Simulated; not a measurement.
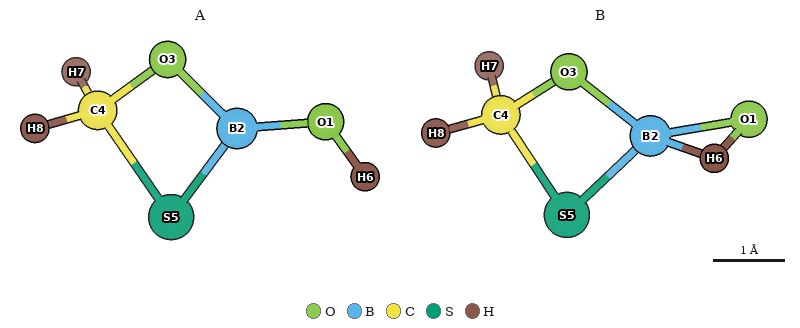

Two geometries of CH₃BO₂S, drawn at one scale. One is the start of a relaxation, the other its converged end. The picture is a ball-and-stick view, seen at a tilt.

Theory: RKS PBE/def2-SVP. (no spin polarisation; force threshold 0.02 eV/Å; at most 50 steps)

Q: Which of the two is the end point?

A: Structure A is the relaxed one. The run was meant to prepare an end point of a later path (hydrogen shift) calculation, from a guessed geometry; whether the relaxed structure still is that end point isn't judged here. The atom that moves furthest after the best rigid fit is H6 (0.84 Å). Largest moves by element: H 0.84 Å, O 0.62 Å, B 0.21 Å, C 0.11 Å, S 0.08 Å. Near-neighbour distances that change, for instance: B2–H6 1.170 → 1.955 Å, C4–S5 1.765 → 1.867 Å, B2–O3 1.478 → 1.386 Å, B2–S5 1.930 → 1.848 Å. Bonds break: B2–H6 (1.17 → 1.95 Å). Among the angles between lasting bonds that change: B2–O1–H6 55.0° → 113.3°, O3–B2–S5 88.0° → 99.9°, O1–B2–O3 131.6° → 124.3°. The energy falls by 3.233 eV in 11 accepted moves (12 points after the start). The largest force component goes from 7.7 to 0.0067 eV/Å. The line search rejected the trial step at point 7 of the run, counted from 0. Cost: 18 s on 2 threads of Intel(R) Xeon(R) Platinum 8488C (Sapphire Rapids) (shared host), peak memory 0.17 GiB.
